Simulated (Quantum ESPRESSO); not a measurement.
# CeO2 (invented, started as CdI2): band edges, effective masses and transport, part 4 of 7

Aim: where do the bands of CeO2 (invented, started as CdI2) have their extrema, how heavy are electrons and holes, and what Seebeck coefficient follows?

Quantum ESPRESSO 7.5; DFT PBE, scalar-relativistic, plane waves, SSSP efficiency pseudopotentials.

So far, gap on the ground-state mesh (eV): step 2 (a first look on a coarse mesh) 1.22; step 3 (relaxing the structure) 2.30. The relaxed cell has a = 3.621, c = 5.416 Å (conventional setting).

## (5) Band mesh and path

Transport needs the bands over the whole zone. They are solved at fixed density on 18×18×10 points, with empty bands.

nscf.in

```
&control
  verbosity = 'high'
   calculation = 'nscf'
   prefix = 'x'
   outdir = './tmp'
   pseudo_dir = './pseudo'
/
&system
  nbnd = 21
   ibrav = 0
   nat = 3
   ntyp = 2
   ecutwfc = 60.0
   ecutrho = 480.0
   occupations = 'fixed'
/
&electrons
  diago_full_acc = .true.
  diago_thr_init = 1.0d-9
   conv_thr = 1.0d-12
   mixing_beta = 0.7
   electron_maxstep = 100
/
ATOMIC_SPECIES
 Ce    140.1160  Ce.upf
 O      15.9990  O.upf
CELL_PARAMETERS angstrom
     3.621493131    0.000000000    0.000000000
    -1.810746566    3.136305051    0.000000000
     0.000000000    0.000000000    5.416138887
ATOMIC_POSITIONS crystal
 Ce     0.000000000   0.000000000   0.000000000
 O      0.333333333   0.666666667   0.167208150
 O      0.666666667   0.333333333   0.832791850
K_POINTS automatic
 18 18 10 0 0 0
```

Run with:

```sh
> OMP_NUM_THREADS=1 mpirun -n 4 pw.x -nk 4 -in nscf.in > nscf.out
```

What it wrote:

```text
[banner, memory and clock lines left out]
Program PWSCF v.7.5

     file Ce.upf: wavefunction(s)  6S 0P 5D 0D 4F 0F renormalized
     file O.upf: wavefunction(s)  2P renormalized

     Atomic positions and unit cell read from directory:
     ./tmp/x.save/

     Message from routine setup:
     using ibrav=0 with symmetry is DISCOURAGED, use correct ibrav instead

     G-vector sticks info

     bravais-lattice index     =            0
     lattice parameter (alat)  =       6.8436  a.u.
     unit-cell volume          =     415.1379 (a.u.)^3
     number of atoms/cell      =            3
     number of atomic types    =            2
     number of electrons       =        24.00
     number of Kohn-Sham states=           21
     kinetic-energy cutoff     =      60.0000  Ry
     charge density cutoff     =     480.0000  Ry
     Exchange-correlation= SLA  PW   PBX  PBC
                           (   1   4   3   4   0   0   0)

     celldm(1)=   6.843630  celldm(2)=   0.000000  celldm(3)=   0.000000
     celldm(4)=   0.000000  celldm(5)=   0.000000  celldm(6)=   0.000000

     crystal axes: (cart. coord. in units of alat)
               a(1) = (   1.000000   0.000000   0.000000 )
               a(2) = (  -0.500000   0.866025   0.000000 )
               a(3) = (   0.000000   0.000000   1.495554 )

     reciprocal axes: (cart. coord. in units 2 pi/alat)
               b(1) = (  1.000000  0.577350 -0.000000 )
               b(2) = (  0.000000  1.154701  0.000000 )
               b(3) = (  0.000000 -0.000000  0.668648 )

     PseudoPot. # 1 for Ce read from file:
     ./pseudo/Ce.upf
     Pseudo is Projector augmented-wave + core cor, Zval = 12.0
     Shape of augmentation charge: BESSEL
     Using radial grid of 1102 points,  8 beta functions with:
                l(1) =   0
                l(2) =   0
                l(3) =   1
                l(4) =   1
                l(5) =   2
                l(6) =   2
                l(7) =   3
                l(8) =   3
     Q(r) pseudized with 0 coefficients

     PseudoPot. # 2 for O  read from file:
     ./pseudo/O.upf
     Pseudo is Projector augmented-wave + core cor, Zval =  6.0
     Shape of augmentation charge: BESSEL
     Using radial grid of 1095 points,  4 beta functions with:
                l(1) =   0
                l(2) =   0
                l(3) =   1
                l(4) =   1
     Q(r) pseudized with 0 coefficients

     atomic species   valence    mass     pseudopotential
     Ce               12.00   140.11600     Ce( 1.00)
     O                 6.00    15.99900     O ( 1.00)

     12 Sym. Ops., with inversion, found

   Cartesian axes

     site n.     atom                  positions (alat units)
         1        Ce     tau(   1) = (   0.0000000   0.0000000   0.0000000  )
         2        O      tau(   2) = (  -0.0000000   0.5773503   0.2500688  )
         3        O      tau(   3) = (   0.5000000   0.2886751   1.2454853  )

   Crystallographic axes

     site n.     atom                  positions (cryst. coord.)
         1        Ce     tau(   1) = (  0.0000000  0.0000000  0.0000000  )
         2        O      tau(   2) = (  0.3333333  0.6666667  0.1672082  )
         3        O      tau(   3) = (  0.6666667  0.3333333  0.8327919  )

     number of k points=   330
                       cart. coord. in units 2pi/alat
        k(    1) = (   0.0000000   0.0000000   0.0000000), wk =   0.0006173
        k(    2) = (   0.0000000   0.0000000   0.0668648), wk =   0.0012346
        k(    3) = (   0.0000000   0.0000000   0.1337297), wk =   0.0012346
        k(    4) = (   0.0000000   0.0000000   0.2005945), wk =   0.0012346
        k(    5) = (   0.0000000   0.0000000   0.2674594), wk =   0.0012346
        k(    6) = (   0.0000000   0.0000000  -0.3343242), wk =   0.0006173
        [...]

                       cryst. coord.
        k(    1) = (   0.0000000   0.0000000   0.0000000), wk =   0.0006173
        k(    2) = (   0.0000000   0.0000000   0.1000000), wk =   0.0012346
        k(    3) = (   0.0000000   0.0000000   0.2000000), wk =   0.0012346
        k(    4) = (   0.0000000   0.0000000   0.3000000), wk =   0.0012346
        k(    5) = (   0.0000000   0.0000000   0.4000000), wk =   0.0012346
        k(    6) = (   0.0000000   0.0000000  -0.5000000), wk =   0.0006173
        [...]

     Dense  grid:    73685 G-vectors     FFT dimensions: (  48,  48,  72)

     Smooth grid:    26067 G-vectors     FFT dimensions: (  36,  36,  54)

     Dynamical RAM for                 wfc:       1.04 MB

     Dynamical RAM for     wfc (w. buffer):       1.04 MB

     Dynamical RAM for           str. fact:       2.25 MB

     Dynamical RAM for           local pot:       0.00 MB

     Dynamical RAM for          nlocal pot:       2.39 MB

     Dynamical RAM for                qrad:       8.44 MB

     Dynamical RAM for          rho,v,vnew:       7.17 MB

     Dynamical RAM for           G-vectors:       4.42 MB

     Dynamical RAM for          h,s,v(r/c):       0.08 MB

     Dynamical RAM for          <psi|beta>:       0.02 MB

     Dynamical RAM for                 psi:       2.09 MB

     Dynamical RAM for                hpsi:       2.09 MB

     Dynamical RAM for                spsi:       2.09 MB

     Dynamical RAM for      wfcinit/wfcrot:       2.10 MB

     Dynamical RAM for           addusdens:     157.41 MB

     The potential is recalculated from file :
     ./tmp/x.save/charge-density

     Starting wfcs are   40 randomized atomic wfcs
     Checking if some PAW data can be deallocated...
       PAW data deallocated on    2 nodes for type:  1
       PAW data deallocated on    2 nodes for type:  2

     Band Structure Calculation
     Davidson diagonalization with overlap

     Computing kpt #:     1  of    83 on this pool

     Computing kpt #:     2  of    83 on this pool

     Computing kpt #:     3  of    83 on this pool

     Computing kpt #:     4  of    83 on this pool

     Computing kpt #:     5  of    83 on this pool

     Computing kpt #:     6  of    83 on this pool

     Computing kpt #:     7  of    83 on this pool

     Computing kpt #:     8  of    83 on this pool

     Computing kpt #:     9  of    83 on this pool

     Computing kpt #:    10  of    83 on this pool

     Computing kpt #:    11  of    83 on this pool

     Computing kpt #:    12  of    83 on this pool

     Computing kpt #:    13  of    83 on this pool

     Computing kpt #:    14  of    83 on this pool

     Computing kpt #:    15  of    83 on this pool

     Computing kpt #:    16  of    83 on this pool

[...]
Computing kpt #:    76  of    83 on this pool

     Computing kpt #:    77  of    83 on this pool

     Computing kpt #:    78  of    83 on this pool

     Computing kpt #:    79  of    83 on this pool

     Computing kpt #:    80  of    83 on this pool

     Computing kpt #:    81  of    83 on this pool

     Computing kpt #:    82  of    83 on this pool

     Computing kpt #:    83  of    83 on this pool

     ethr =  1.00E-09,  avg # of iterations = 34.0

     End of band structure calculation

          k = 0.0000 0.0000 0.0000 (  3283 PWs)   bands (ev):

   -27.7508 -12.5187 -11.0517  -9.8593  -9.8593  -8.1179   1.5382   1.5382
     2.3318   3.8100   4.0728   4.0728   6.7088   6.8922   6.8922   7.2205
     7.8562   7.8845   7.8845   9.8030  11.1411

          k = 0.0000 0.0000 0.0669 (  3289 PWs)   bands (ev):

   -27.7507 -12.5206 -11.0501  -9.8593  -9.8593  -8.1181   1.5388   1.5388
     2.3563   3.7817   4.0714   4.0714   6.7053   6.8925   6.8925   7.2205
     7.8474   7.8842   7.8842   9.8919  11.1351

          k = 0.0000 0.0000 0.1337 (  3271 PWs)   bands (ev):

   -27.7507 -12.5254 -11.0460  -9.8592  -9.8592  -8.1186   1.5405   1.5405
     2.4256   3.7031   4.0678   4.0678   6.6966   6.8934   6.8934   7.2205
     7.8268   7.8834   7.8834  10.1495  11.1194

          k = 0.0000 0.0000 0.2006 (  3277 PWs)   bands (ev):

   -27.7506 -12.5313 -11.0409  -9.8590  -9.8590  -8.1193   1.5425   1.5425
     2.5241   3.5932   4.0634   4.0634   6.6865   6.8944   6.8944   7.2205
     7.8051   7.8825   7.8825  10.5546  11.1001

     [... levels at further points cut ...]
          k =-0.2778 0.5453-0.2675 (  3241 PWs)   bands (ev):

   -27.4780 -13.4050 -12.8979 -10.3122  -8.4960  -7.8731   2.8011   3.3910
     3.4289   3.7965   3.9257   4.1740   6.8792   6.9077   6.9127   7.0321
     7.0790   7.2584   7.7109  10.9003  11.6819

     highest occupied, lowest unoccupied level (ev):     4.3769    6.6758

     XML data file, pseudopotentials, collected wavefunctions
```

Wall time 68 s (4 MPI ranks of Arm Neoverse V2, shared host); peak memory 0.23 GiB.

Numbers from this step:

```yaml
gap_on_the_band_mesh: 2.299 eV
```

## (6) Bands along a path

The levels are followed along a path through the zone.

A path through the symmetry points, for the eye.

bands.in, as its differences from nscf.in of step 5:

```diff
@@ -2,3 +2,3 @@
   verbosity = 'high'
-   calculation = 'nscf'
+   calculation = 'bands'
    prefix = 'x'
@@ -34,3 +34,12 @@
  O      0.666666667   0.333333333   0.832791850
-K_POINTS automatic
- 18 18 10 0 0 0
+K_POINTS crystal
+ 75
+   0.000000000  0.000000000  0.000000000 1
+   0.062500000  0.000000000  0.000000000 1
+   0.125000000  0.000000000  0.000000000 1
+   0.187500000  0.000000000  0.000000000 1
+   0.250000000  0.000000000  0.000000000 1
+   0.312500000  0.000000000  0.000000000 1
+   0.375000000  0.000000000  0.000000000 1
+   0.437500000  0.000000000  0.000000000 1
+      [... 67 more points cut here ...]
```

Run with:

```sh
> OMP_NUM_THREADS=1 mpirun -n 4 pw.x -nk 4 -in bands.in > bands.out
```

What it wrote:

```text
[banner, memory and clock lines left out]
Program PWSCF v.7.5

     file Ce.upf: wavefunction(s)  6S 0P 5D 0D 4F 0F renormalized
     file O.upf: wavefunction(s)  2P renormalized

     Atomic positions and unit cell read from directory:
     ./tmp/x.save/

     Message from routine setup:
     using ibrav=0 with symmetry is DISCOURAGED, use correct ibrav instead

     G-vector sticks info

     bravais-lattice index     =            0
     lattice parameter (alat)  =       6.8436  a.u.
     unit-cell volume          =     415.1379 (a.u.)^3
     number of atoms/cell      =            3
     number of atomic types    =            2
     number of electrons       =        24.00
     number of Kohn-Sham states=           21
     kinetic-energy cutoff     =      60.0000  Ry
     charge density cutoff     =     480.0000  Ry
     Exchange-correlation= SLA  PW   PBX  PBC
                           (   1   4   3   4   0   0   0)

     celldm(1)=   6.843630  celldm(2)=   0.000000  celldm(3)=   0.000000
     celldm(4)=   0.000000  celldm(5)=   0.000000  celldm(6)=   0.000000

     crystal axes: (cart. coord. in units of alat)
               a(1) = (   1.000000   0.000000   0.000000 )
               a(2) = (  -0.500000   0.866025   0.000000 )
               a(3) = (   0.000000   0.000000   1.495554 )

     reciprocal axes: (cart. coord. in units 2 pi/alat)
               b(1) = (  1.000000  0.577350 -0.000000 )
               b(2) = (  0.000000  1.154701  0.000000 )
               b(3) = (  0.000000 -0.000000  0.668648 )

     PseudoPot. # 1 for Ce read from file:
     ./pseudo/Ce.upf
     Pseudo is Projector augmented-wave + core cor, Zval = 12.0
     Shape of augmentation charge: BESSEL
     Using radial grid of 1102 points,  8 beta functions with:
                l(1) =   0
                l(2) =   0
                l(3) =   1
                l(4) =   1
                l(5) =   2
                l(6) =   2
                l(7) =   3
                l(8) =   3
     Q(r) pseudized with 0 coefficients

     PseudoPot. # 2 for O  read from file:
     ./pseudo/O.upf
     Pseudo is Projector augmented-wave + core cor, Zval =  6.0
     Shape of augmentation charge: BESSEL
     Using radial grid of 1095 points,  4 beta functions with:
                l(1) =   0
                l(2) =   0
                l(3) =   1
                l(4) =   1
     Q(r) pseudized with 0 coefficients

     atomic species   valence    mass     pseudopotential
     Ce               12.00   140.11600     Ce( 1.00)
     O                 6.00    15.99900     O ( 1.00)

     12 Sym. Ops., with inversion, found

   Cartesian axes

     site n.     atom                  positions (alat units)
         1        Ce     tau(   1) = (   0.0000000   0.0000000   0.0000000  )
         2        O      tau(   2) = (  -0.0000000   0.5773503   0.2500688  )
         3        O      tau(   3) = (   0.5000000   0.2886751   1.2454853  )

   Crystallographic axes

     site n.     atom                  positions (cryst. coord.)
         1        Ce     tau(   1) = (  0.0000000  0.0000000  0.0000000  )
         2        O      tau(   2) = (  0.3333333  0.6666667  0.1672082  )
         3        O      tau(   3) = (  0.6666667  0.3333333  0.8327919  )

     number of k points=    75
                       cart. coord. in units 2pi/alat
        k(    1) = (   0.0000000   0.0000000   0.0000000), wk =   0.0266667
        k(    2) = (   0.0625000   0.0360844   0.0000000), wk =   0.0266667
        k(    3) = (   0.1250000   0.0721688   0.0000000), wk =   0.0266667
        k(    4) = (   0.1875000   0.1082532   0.0000000), wk =   0.0266667
        k(    5) = (   0.2500000   0.1443376   0.0000000), wk =   0.0266667
        k(    6) = (   0.3125000   0.1804220   0.0000000), wk =   0.0266667
        [...]

                       cryst. coord.
        k(    1) = (   0.0000000   0.0000000   0.0000000), wk =   0.0266667
        k(    2) = (   0.0625000   0.0000000   0.0000000), wk =   0.0266667
        k(    3) = (   0.1250000   0.0000000   0.0000000), wk =   0.0266667
        k(    4) = (   0.1875000  -0.0000000   0.0000000), wk =   0.0266667
        k(    5) = (   0.2500000   0.0000000   0.0000000), wk =   0.0266667
        k(    6) = (   0.3125000   0.0000000   0.0000000), wk =   0.0266667
        [...]

     Dense  grid:    73685 G-vectors     FFT dimensions: (  48,  48,  72)

     Smooth grid:    26067 G-vectors     FFT dimensions: (  36,  36,  54)

     Dynamical RAM for                 wfc:       1.04 MB

     Dynamical RAM for     wfc (w. buffer):       1.04 MB

     Dynamical RAM for           str. fact:       2.25 MB

     Dynamical RAM for           local pot:       0.00 MB

     Dynamical RAM for          nlocal pot:       2.39 MB

     Dynamical RAM for                qrad:       8.44 MB

     Dynamical RAM for          rho,v,vnew:       7.17 MB

     Dynamical RAM for           G-vectors:       4.42 MB

     Dynamical RAM for          h,s,v(r/c):       0.08 MB

     Dynamical RAM for          <psi|beta>:       0.02 MB

     Dynamical RAM for                 psi:       2.09 MB

     Dynamical RAM for                hpsi:       2.09 MB

     Dynamical RAM for                spsi:       2.09 MB

     Dynamical RAM for      wfcinit/wfcrot:       2.10 MB

     Dynamical RAM for           addusdens:     157.41 MB

     The potential is recalculated from file :
     ./tmp/x.save/charge-density

     Starting wfcs are   40 randomized atomic wfcs
     Checking if some PAW data can be deallocated...
       PAW data deallocated on    2 nodes for type:  1
       PAW data deallocated on    2 nodes for type:  2

     Band Structure Calculation
     Davidson diagonalization with overlap

     Computing kpt #:     1  of    19 on this pool

     Computing kpt #:     2  of    19 on this pool

     Computing kpt #:     3  of    19 on this pool

     Computing kpt #:     4  of    19 on this pool

     Computing kpt #:     5  of    19 on this pool

     Computing kpt #:     6  of    19 on this pool

     Computing kpt #:     7  of    19 on this pool

     Computing kpt #:     8  of    19 on this pool

     Computing kpt #:     9  of    19 on this pool

     Computing kpt #:    10  of    19 on this pool

     Computing kpt #:    11  of    19 on this pool

     Computing kpt #:    12  of    19 on this pool

     Computing kpt #:    13  of    19 on this pool

     Computing kpt #:    14  of    19 on this pool

     Computing kpt #:    15  of    19 on this pool

     Computing kpt #:    16  of    19 on this pool

     Computing kpt #:    17  of    19 on this pool

     Computing kpt #:    18  of    19 on this pool

     Computing kpt #:    19  of    19 on this pool

     ethr =  1.00E-09,  avg # of iterations = 31.9

     End of band structure calculation

          k = 0.0000 0.0000 0.0000 (  3283 PWs)   bands (ev):

   -27.7508 -12.5187 -11.0517  -9.8593  -9.8593  -8.1179   1.5382   1.5382
     2.3318   3.8100   4.0728   4.0728   6.7088   6.8922   6.8922   7.2205
     7.8562   7.8845   7.8845   9.8030  11.1411

          k = 0.0625 0.0361 0.0000 (  3287 PWs)   bands (ev):

   -27.7418 -12.4942 -11.3352  -9.8770  -9.5812  -8.1789   1.5901   1.6229
     2.3589   3.8097   4.0333   4.0726   6.7145   6.8903   6.8965   7.2172
     7.8224   7.8485   7.8513   9.8852  11.1358

          k = 0.1250 0.0722 0.0000 (  3273 PWs)   bands (ev):

   -27.7162 -12.4294 -11.8479  -9.9268  -9.1016  -8.3257   1.7370   1.8552
     2.4346   3.7656   3.9797   4.0738   6.7314   6.8848   6.9105   7.2042
     7.6715   7.7612   7.8377  10.0834  11.1228

          k = 0.1875 0.1083 0.0000 (  3275 PWs)   bands (ev):

   -27.6774 -12.5025 -12.1856  -9.9997  -8.8937  -8.2849   1.9529   2.1595
     2.5521   3.6363   4.0161   4.0807   6.7573   6.8759   6.9359   7.1730
     7.4897   7.6688   7.8186  10.2999  11.1055

     [... levels at further points cut ...]
          k = 0.3333 0.5774 0.0000 (  3252 PWs)   bands (ev):

   -27.4743 -13.1845 -13.1845 -10.2934  -8.1660  -8.1660   2.8928   3.5332
     3.5332   3.7098   3.7098   4.1865   6.8997   6.9046   6.9046   7.0658
     7.0658   7.2071   7.7509  10.0579  11.6555

     XML data file, pseudopotentials, collected wavefunctions
```

The job ended after 17 s (4 MPI ranks; peak memory 0.23 GiB).

Electronic bands along the path, in eV, zero at the Fermi or highest occupied level of the dense run; v1 is the highest filled band, c1 the lowest empty one:

```
    point     v4     v3     v2     v1    c1    c2    c3    c4
        Γ  -2.04  -0.57  -0.30  -0.30  2.33  2.52  2.52  2.84
        M  -0.51  -0.38  -0.19  -0.13  2.44  2.46  2.56  2.57
        K  -0.84  -0.67  -0.67  -0.19  2.52  2.53  2.53  2.69
        Γ  -2.04  -0.57  -0.30  -0.30  2.33  2.52  2.52  2.84
        A  -1.71  -0.94  -0.32  -0.32  2.30  2.52  2.52  2.84
        L  -0.37  -0.26  -0.26  -0.11  2.44  2.46  2.55  2.57
        H  -0.95  -0.56  -0.56  -0.22  2.51  2.53  2.53  2.68
        A  -1.71  -0.94  -0.32  -0.32  2.30  2.52  2.52  2.84
jump to L  -0.37  -0.26  -0.26  -0.11  2.44  2.46  2.55  2.57
        M  -0.51  -0.38  -0.19  -0.13  2.44  2.46  2.56  2.57
jump to H  -0.95  -0.56  -0.56  -0.22  2.51  2.53  2.53  2.68
        K  -0.84  -0.67  -0.67  -0.19  2.52  2.53  2.53  2.69
```

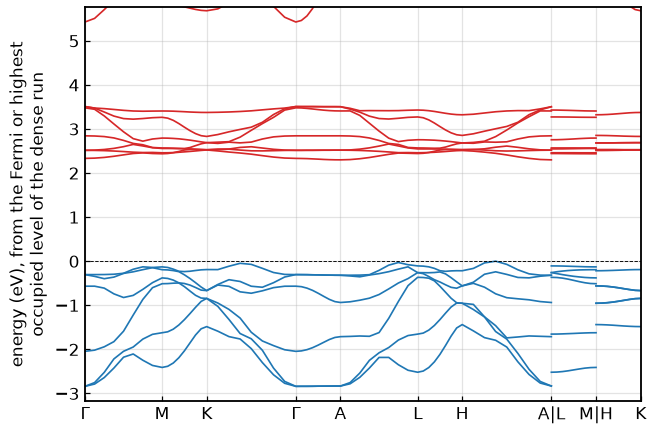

Electronic bands along the path; lines of filled and empty bands in two colours.

On this path the gap is indirect, 2.30 eV, with the valence top between H and A and the conduction bottom at A. The least direct gap is 2.45 eV.

(Part 4 of 7 ends here.)

[Launcher and loader lines and one remark on files are left out of these logs.]

[Logs are printed without paths, hosts, clocks, repeated set-up lines and the standing remarks that a program may print on its own settings, such as how far it seeks lower states.]

[Hosts, paths, dates, database ids (printed as entryN), source tags and the programs' standing remarks are cut or masked in the printed files.]
